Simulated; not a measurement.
## Molecular dynamics of SiH2Cl2O (part 1 of 3)

- system: SiH2Cl2O
- method: RHF/def2-SVP

It belongs to a series of runs on one base structure; here: dynamics from the start. Figures and captions count atoms from 1; the log counts them from 0 in places.

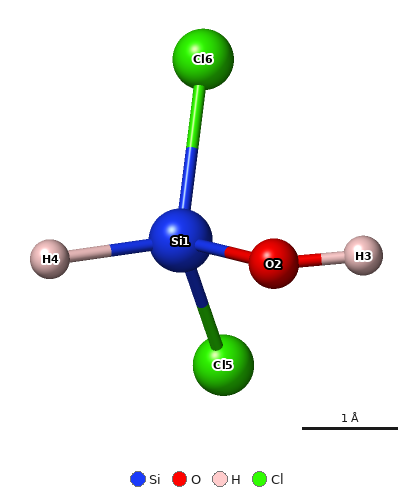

**Figure 1.** The starting structure (ball-and-stick view, seen at a tilt; atoms are numbered from 1 in the order of the input). Bond lengths as drawn: Cl–Si 2.06 Å, H–O 0.94 Å, H–Si 1.46 Å and O–Si 1.62 Å.

Input:
```yaml
crystal:
  periodic: [false, false, false]
  atoms:
    - { symbol: Si, position_ang: [-0.022524, -0.030827, -0.006822] }
    - { symbol: O, position_ang: [-0.047388, -0.091653, 1.615371] }
    - { symbol: H, position_ang: [-0.849597, -0.129677, 2.113349] }
    - { symbol: H, position_ang: [1.36309, 0.004377, -0.450413] }
    - { symbol: Cl, position_ang: [-1.01321, 1.642069, -0.678832] }
    - { symbol: Cl, position_ang: [-0.969471, -1.675689, -0.800352] }
basis:
  gaussian: { orbitals: def2-SVP }
hamiltonian:
  xc: hf
md:
  timestep: 0.25
  n_steps: 166
  ensemble: nvt_langevin
  temperature: 1500.0
  initial_velocities: maxwell_boltzmann
  seed: 642162
  friction: 0.001
```

Run on 1 thread of Arm Neoverse V2, 24 GiB of memory available, shared host.

Launch command:
```bash
dft run input.yaml --threads 1 --pin off --max-ram 2048MiB --backend cpu --events-out ev --progress --plain --runs-dir out
```

Log:
```
Engine: dft, aarch64-unknown-linux-gnu
Functional definition: HF
  exchange = exact_x
  correlation = 0
764 factors; integrals over basis functions are off by at most 4.9e-4 eV
mean field evaluation 1: about -34928.1830 eV, gradient 3.3e1 eV
mean field evaluation 2: about -34928.1842 eV, gradient 3.3e1 eV
mean field evaluation 4: about -34930.4939 eV, gradient 2.2e0 eV
mean field evaluation 8: about -34930.5112 eV, gradient 9.0e-5 eV
mean field -34930.51121621 eV, -1283.6726104447 hartree, gradient 1.3e-5 eV, S^2 0.000000; 0 other end points of the search recorded, 0 dependent functions left out
the calculation of the forces begins
reference -34930.51121621 eV, -1283.6726104447 hartree; 29, 29 occupied and 49, 49 virtual orbitals, 764 factors
md step     0: t =     0.00 fs  T =  1250.0 K  F+E_penalty+E_count = -34930.51121621 eV  E_kin = 0.969450 eV  (26 SCF iters)
these checks for a lower state are left out or cut short: starts, cluster_reference, orbital_swaps, neighbouring_geometries, increment
764 factors; integrals over basis functions are off by at most 4.9e-4 eV
mean field evaluation 16: about -34930.5040 eV, gradient 3.5e-5 eV
mean field -34930.50402785 eV, -1283.6723462774 hartree, gradient 3.5e-5 eV, S^2 0.000000; 0 other end points of the search recorded, 0 dependent functions left out
the calculation of the forces begins
reference -34930.50402785 eV, -1283.6723462774 hartree; 29, 29 occupied and 49, 49 virtual orbitals, 764 factors
md step     1: t =     0.25 fs  T =  1245.5 K  F+E_penalty+E_count = -34930.50402785 eV  E_kin = 0.965964 eV  (23 SCF iters)
[... from here on the SCF iterations and repeated set-up lines of each step are left out, up to the last step ...]
md step     2: t =     0.50 fs  T =  1229.6 K  F+E_penalty+E_count = -34930.48275051 eV  E_kin = 0.953630 eV  (23 SCF iters)
md step     3: t =     0.75 fs  T =  1190.0 K  F+E_penalty+E_count = -34930.44896587 eV  E_kin = 0.922944 eV  (23 SCF iters)
md step     4: t =     1.00 fs  T =  1145.5 K  F+E_penalty+E_count = -34930.40561766 eV  E_kin = 0.888389 eV  (23 SCF iters)
md step     5: t =     1.25 fs  T =  1080.6 K  F+E_penalty+E_count = -34930.35614563 eV  E_kin = 0.838096 eV  (23 SCF iters)
md step     6: t =     1.50 fs  T =  1001.6 K  F+E_penalty+E_count = -34930.30420894 eV  E_kin = 0.776791 eV  (22 SCF iters)
md step     7: t =     1.75 fs  T =   920.6 K  F+E_penalty+E_count = -34930.25436900 eV  E_kin = 0.713963 eV  (22 SCF iters)
md step     8: t =     2.00 fs  T =   864.1 K  F+E_penalty+E_count = -34930.21130779 eV  E_kin = 0.670147 eV  (22 SCF iters)
md step     9: t =     2.25 fs  T =   826.5 K  F+E_penalty+E_count = -34930.17889864 eV  E_kin = 0.641006 eV  (22 SCF iters)
md step    10: t =     2.50 fs  T =   799.8 K  F+E_penalty+E_count = -34930.15973965 eV  E_kin = 0.620294 eV  (22 SCF iters)
md step    11: t =     2.75 fs  T =   800.8 K  F+E_penalty+E_count = -34930.15448900 eV  E_kin = 0.621092 eV  (23 SCF iters)
md step    12: t =     3.00 fs  T =   802.6 K  F+E_penalty+E_count = -34930.16264415 eV  E_kin = 0.622473 eV  (23 SCF iters)
md step    13: t =     3.25 fs  T =   816.9 K  F+E_penalty+E_count = -34930.18245823 eV  E_kin = 0.633585 eV  (23 SCF iters)
md step    14: t =     3.50 fs  T =   866.3 K  F+E_penalty+E_count = -34930.21101590 eV  E_kin = 0.671858 eV  (22 SCF iters)
md step    15: t =     3.75 fs  T =   922.8 K  F+E_penalty+E_count = -34930.24565195 eV  E_kin = 0.715698 eV  (22 SCF iters)
md step    16: t =     4.00 fs  T =   968.8 K  F+E_penalty+E_count = -34930.28115855 eV  E_kin = 0.751382 eV  (22 SCF iters)
md step    17: t =     4.25 fs  T =  1012.1 K  F+E_penalty+E_count = -34930.31174919 eV  E_kin = 0.784960 eV  (22 SCF iters)
md step    18: t =     4.50 fs  T =  1046.3 K  F+E_penalty+E_count = -34930.33310761 eV  E_kin = 0.811438 eV  (22 SCF iters)
md step    19: t =     4.75 fs  T =  1077.1 K  F+E_penalty+E_count = -34930.34202416 eV  E_kin = 0.835335 eV  (22 SCF iters)
md step    20: t =     5.00 fs  T =  1079.0 K  F+E_penalty+E_count = -34930.33679768 eV  E_kin = 0.836824 eV  (22 SCF iters)
md step    21: t =     5.25 fs  T =  1056.9 K  F+E_penalty+E_count = -34930.31861753 eV  E_kin = 0.819724 eV  (22 SCF iters)
md step    22: t =     5.50 fs  T =  1027.0 K  F+E_penalty+E_count = -34930.29207359 eV  E_kin = 0.796504 eV  (22 SCF iters)
md step    23: t =     5.75 fs  T =  1012.9 K  F+E_penalty+E_count = -34930.26292080 eV  E_kin = 0.785566 eV  (27 SCF iters)
md step    24: t =     6.00 fs  T =   965.8 K  F+E_penalty+E_count = -34930.23567479 eV  E_kin = 0.748999 eV  (22 SCF iters)
md step    25: t =     6.25 fs  T =   954.1 K  F+E_penalty+E_count = -34930.21403502 eV  E_kin = 0.739995 eV  (22 SCF iters)
md step    26: t =     6.50 fs  T =   938.1 K  F+E_penalty+E_count = -34930.19970733 eV  E_kin = 0.727550 eV  (22 SCF iters)
md step    27: t =     6.75 fs  T =   926.7 K  F+E_penalty+E_count = -34930.19099345 eV  E_kin = 0.718700 eV  (22 SCF iters)
md step    28: t =     7.00 fs  T =   916.5 K  F+E_penalty+E_count = -34930.18459629 eV  E_kin = 0.710802 eV  (22 SCF iters)
md step    29: t =     7.25 fs  T =   931.5 K  F+E_penalty+E_count = -34930.17658823 eV  E_kin = 0.722436 eV  (22 SCF iters)
md step    30: t =     7.50 fs  T =   917.4 K  F+E_penalty+E_count = -34930.16299029 eV  E_kin = 0.711463 eV  (23 SCF iters)
md step    31: t =     7.75 fs  T =   893.9 K  F+E_penalty+E_count = -34930.14137517 eV  E_kin = 0.693300 eV  (23 SCF iters)
md step    32: t =     8.00 fs  T =   851.5 K  F+E_penalty+E_count = -34930.11113530 eV  E_kin = 0.660428 eV  (23 SCF iters)
md step    33: t =     8.25 fs  T =   803.6 K  F+E_penalty+E_count = -34930.07368941 eV  E_kin = 0.623232 eV  (23 SCF iters)
md step    34: t =     8.50 fs  T =   748.2 K  F+E_penalty+E_count = -34930.03138171 eV  E_kin = 0.580297 eV  (23 SCF iters)
md step    35: t =     8.75 fs  T =   687.1 K  F+E_penalty+E_count = -34929.98733196 eV  E_kin = 0.532913 eV  (23 SCF iters)
md step    36: t =     9.00 fs  T =   633.6 K  F+E_penalty+E_count = -34929.94478648 eV  E_kin = 0.491409 eV  (23 SCF iters)
md step    37: t =     9.25 fs  T =   575.7 K  F+E_penalty+E_count = -34929.90620816 eV  E_kin = 0.446483 eV  (23 SCF iters)
md step    38: t =     9.50 fs  T =   552.1 K  F+E_penalty+E_count = -34929.87393267 eV  E_kin = 0.428209 eV  (23 SCF iters)
md step    39: t =     9.75 fs  T =   519.7 K  F+E_penalty+E_count = -34929.85044711 eV  E_kin = 0.403063 eV  (24 SCF iters)
md step    40: t =    10.00 fs  T =   504.6 K  F+E_penalty+E_count = -34929.83799779 eV  E_kin = 0.391321 eV  (24 SCF iters)
md step    41: t =    10.25 fs  T =   504.5 K  F+E_penalty+E_count = -34929.83783549 eV  E_kin = 0.391301 eV  (24 SCF iters)
md step    42: t =    10.50 fs  T =   504.5 K  F+E_penalty+E_count = -34929.85028356 eV  E_kin = 0.391272 eV  (24 SCF iters)
md step    43: t =    10.75 fs  T =   550.3 K  F+E_penalty+E_count = -34929.87441294 eV  E_kin = 0.426807 eV  (24 SCF iters)
md step    44: t =    11.00 fs  T =   601.5 K  F+E_penalty+E_count = -34929.90853332 eV  E_kin = 0.466485 eV  (24 SCF iters)
md step    45: t =    11.25 fs  T =   661.4 K  F+E_penalty+E_count = -34929.95003491 eV  E_kin = 0.512947 eV  (23 SCF iters)
md step    46: t =    11.50 fs  T =   739.2 K  F+E_penalty+E_count = -34929.99535668 eV  E_kin = 0.573333 eV  (23 SCF iters)
md step    47: t =    11.75 fs  T =   780.7 K  F+E_penalty+E_count = -34930.03955885 eV  E_kin = 0.605483 eV  (27 SCF iters)
md step    48: t =    12.00 fs  T =   861.9 K  F+E_penalty+E_count = -34930.07852896 eV  E_kin = 0.668458 eV  (23 SCF iters)
md step    49: t =    12.25 fs  T =   891.7 K  F+E_penalty+E_count = -34930.10881973 eV  E_kin = 0.691550 eV  (23 SCF iters)
md step    50: t =    12.50 fs  T =   913.0 K  F+E_penalty+E_count = -34930.12693364 eV  E_kin = 0.708104 eV  (24 SCF iters)
md step    51: t =    12.75 fs  T =   915.5 K  F+E_penalty+E_count = -34930.13139810 eV  E_kin = 0.710047 eV  (23 SCF iters)
md step    52: t =    13.00 fs  T =   901.8 K  F+E_penalty+E_count = -34930.12280586 eV  E_kin = 0.699398 eV  (23 SCF iters)
md step    53: t =    13.25 fs  T =   878.6 K  F+E_penalty+E_count = -34930.10366836 eV  E_kin = 0.681434 eV  (23 SCF iters)
md step    54: t =    13.50 fs  T =   836.2 K  F+E_penalty+E_count = -34930.07858688 eV  E_kin = 0.648519 eV  (23 SCF iters)
md step    55: t =    13.75 fs  T =   797.3 K  F+E_penalty+E_count = -34930.05291736 eV  E_kin = 0.618353 eV  (24 SCF iters)
md step    56: t =    14.00 fs  T =   755.2 K  F+E_penalty+E_count = -34930.03013150 eV  E_kin = 0.585703 eV  (24 SCF iters)
md step    57: t =    14.25 fs  T =   721.4 K  F+E_penalty+E_count = -34930.01233041 eV  E_kin = 0.559471 eV  (23 SCF iters)
md step    58: t =    14.50 fs  T =   708.3 K  F+E_penalty+E_count = -34929.99974291 eV  E_kin = 0.549337 eV  (23 SCF iters)
md step    59: t =    14.75 fs  T =   706.6 K  F+E_penalty+E_count = -34929.99024926 eV  E_kin = 0.547989 eV  (23 SCF iters)
md step    60: t =    15.00 fs  T =   690.7 K  F+E_penalty+E_count = -34929.98192643 eV  E_kin = 0.535703 eV  (24 SCF iters)
md step    61: t =    15.25 fs  T =   666.2 K  F+E_penalty+E_count = -34929.97305553 eV  E_kin = 0.516654 eV  (23 SCF iters)
md step    62: t =    15.50 fs  T =   661.0 K  F+E_penalty+E_count = -34929.96288988 eV  E_kin = 0.512637 eV  (23 SCF iters)
md step    63: t =    15.75 fs  T =   637.2 K  F+E_penalty+E_count = -34929.95065472 eV  E_kin = 0.494166 eV  (23 SCF iters)
md step    64: t =    16.00 fs  T =   612.7 K  F+E_penalty+E_count = -34929.93703679 eV  E_kin = 0.475199 eV  (23 SCF iters)
md step    65: t =    16.25 fs  T =   616.6 K  F+E_penalty+E_count = -34929.92457997 eV  E_kin = 0.478173 eV  (23 SCF iters)
md step    66: t =    16.50 fs  T =   592.6 K  F+E_penalty+E_count = -34929.91524592 eV  E_kin = 0.459605 eV  (23 SCF iters)
md step    67: t =    16.75 fs  T =   602.8 K  F+E_penalty+E_count = -34929.91074854 eV  E_kin = 0.467493 eV  (23 SCF iters)
md step    68: t =    17.00 fs  T =   617.3 K  F+E_penalty+E_count = -34929.91282164 eV  E_kin = 0.478775 eV  (23 SCF iters)
md step    69: t =    17.25 fs  T =   643.5 K  F+E_penalty+E_count = -34929.92239413 eV  E_kin = 0.499097 eV  (23 SCF iters)
md step    70: t =    17.50 fs  T =   681.7 K  F+E_penalty+E_count = -34929.93931081 eV  E_kin = 0.528721 eV  (23 SCF iters)
md step    71: t =    17.75 fs  T =   719.7 K  F+E_penalty+E_count = -34929.96236054 eV  E_kin = 0.558136 eV  (27 SCF iters)
md step    72: t =    18.00 fs  T =   789.2 K  F+E_penalty+E_count = -34929.98934257 eV  E_kin = 0.612043 eV  (23 SCF iters)
md step    73: t =    18.25 fs  T =   836.8 K  F+E_penalty+E_count = -34930.01840606 eV  E_kin = 0.648996 eV  (23 SCF iters)
md step    74: t =    18.50 fs  T =   888.0 K  F+E_penalty+E_count = -34930.04782161 eV  E_kin = 0.688694 eV  (23 SCF iters)
md step    75: t =    18.75 fs  T =   936.0 K  F+E_penalty+E_count = -34930.07541814 eV  E_kin = 0.725895 eV  (23 SCF iters)
md step    76: t =    19.00 fs  T =   979.4 K  F+E_penalty+E_count = -34930.09981569 eV  E_kin = 0.759567 eV  (23 SCF iters)
md step    77: t =    19.25 fs  T =  1015.3 K  F+E_penalty+E_count = -34930.11953284 eV  E_kin = 0.787447 eV  (23 SCF iters)
md step    78: t =    19.50 fs  T =  1053.1 K  F+E_penalty+E_count = -34930.13171085 eV  E_kin = 0.816746 eV  (23 SCF iters)
md step    79: t =    19.75 fs  T =  1076.1 K  F+E_penalty+E_count = -34930.13449605 eV  E_kin = 0.834611 eV  (23 SCF iters)
md step    80: t =    20.00 fs  T =  1076.7 K  F+E_penalty+E_count = -34930.12656149 eV  E_kin = 0.835067 eV  (23 SCF iters)
md step    81: t =    20.25 fs  T =  1076.3 K  F+E_penalty+E_count = -34930.10607941 eV  E_kin = 0.834707 eV  (23 SCF iters)
md step    82: t =    20.50 fs  T =  1026.9 K  F+E_penalty+E_count = -34930.07258889 eV  E_kin = 0.796387 eV  (23 SCF iters)
md step    83: t =    20.75 fs  T =   991.6 K  F+E_penalty+E_count = -34930.02791268 eV  E_kin = 0.769033 eV  (23 SCF iters)
md step    84: t =    21.00 fs  T =   943.1 K  F+E_penalty+E_count = -34929.97455378 eV  E_kin = 0.731440 eV  (23 SCF iters)
md step    85: t =    21.25 fs  T =   867.6 K  F+E_penalty+E_count = -34929.91687337 eV  E_kin = 0.672874 eV  (23 SCF iters)
md step    86: t =    21.50 fs  T =   800.2 K  F+E_penalty+E_count = -34929.86124957 eV  E_kin = 0.620571 eV  (23 SCF iters)
md step    87: t =    21.75 fs  T =   730.8 K  F+E_penalty+E_count = -34929.81427932 eV  E_kin = 0.566791 eV  (23 SCF iters)
md step    88: t =    22.00 fs  T =   700.8 K  F+E_penalty+E_count = -34929.78089511 eV  E_kin = 0.543497 eV  (23 SCF iters)
md step    89: t =    22.25 fs  T =   680.2 K  F+E_penalty+E_count = -34929.76282360 eV  E_kin = 0.527511 eV  (24 SCF iters)
md step    90: t =    22.50 fs  T =   668.7 K  F+E_penalty+E_count = -34929.75953829 eV  E_kin = 0.518645 eV  (23 SCF iters)
md step    91: t =    22.75 fs  T =   684.9 K  F+E_penalty+E_count = -34929.76889561 eV  E_kin = 0.531143 eV  (23 SCF iters)
md step    92: t =    23.00 fs  T =   733.1 K  F+E_penalty+E_count = -34929.78704216 eV  E_kin = 0.568565 eV  (23 SCF iters)
md step    93: t =    23.25 fs  T =   786.2 K  F+E_penalty+E_count = -34929.80899498 eV  E_kin = 0.609750 eV  (23 SCF iters)
md step    94: t =    23.50 fs  T =   794.8 K  F+E_penalty+E_count = -34929.82968198 eV  E_kin = 0.616396 eV  (23 SCF iters)
md step    95: t =    23.75 fs  T =   832.0 K  F+E_penalty+E_count = -34929.84613754 eV  E_kin = 0.645300 eV  (27 SCF iters)
md step    96: t =    24.00 fs  T =   859.9 K  F+E_penalty+E_count = -34929.85775106 eV  E_kin = 0.666931 eV  (23 SCF iters)
md step    97: t =    24.25 fs  T =   869.8 K  F+E_penalty+E_count = -34929.86495136 eV  E_kin = 0.674602 eV  (23 SCF iters)
md step    98: t =    24.50 fs  T =   879.4 K  F+E_penalty+E_count = -34929.86861764 eV  E_kin = 0.682021 eV  (23 SCF iters)
md step    99: t =    24.75 fs  T =   874.1 K  F+E_penalty+E_count = -34929.87124677 eV  E_kin = 0.677915 eV  (24 SCF iters)
md step   100: t =    25.00 fs  T =   879.0 K  F+E_penalty+E_count = -34929.87592278 eV  E_kin = 0.681711 eV  (23 SCF iters)
md step   101: t =    25.25 fs  T =   905.7 K  F+E_penalty+E_count = -34929.88477780 eV  E_kin = 0.702392 eV  (23 SCF iters)
md step   102: t =    25.50 fs  T =   915.6 K  F+E_penalty+E_count = -34929.89901360 eV  E_kin = 0.710065 eV  (23 SCF iters)
md step   103: t =    25.75 fs  T =   969.4 K  F+E_penalty+E_count = -34929.91927593 eV  E_kin = 0.751850 eV  (23 SCF iters)
md step   104: t =    26.00 fs  T =  1026.8 K  F+E_penalty+E_count = -34929.94629909 eV  E_kin = 0.796353 eV  (24 SCF iters)
md step   105: t =    26.25 fs  T =  1067.7 K  F+E_penalty+E_count = -34929.97815832 eV  E_kin = 0.828033 eV  (23 SCF iters)
md step   106: t =    26.50 fs  T =  1141.1 K  F+E_penalty+E_count = -34930.01306545 eV  E_kin = 0.884978 eV  (24 SCF iters)
```

Timing: the run behind this (6 atoms in its input) took 2.2 min of wall time on one thread of Arm Neoverse V2. The machine was shared with other jobs. The program was a development build.
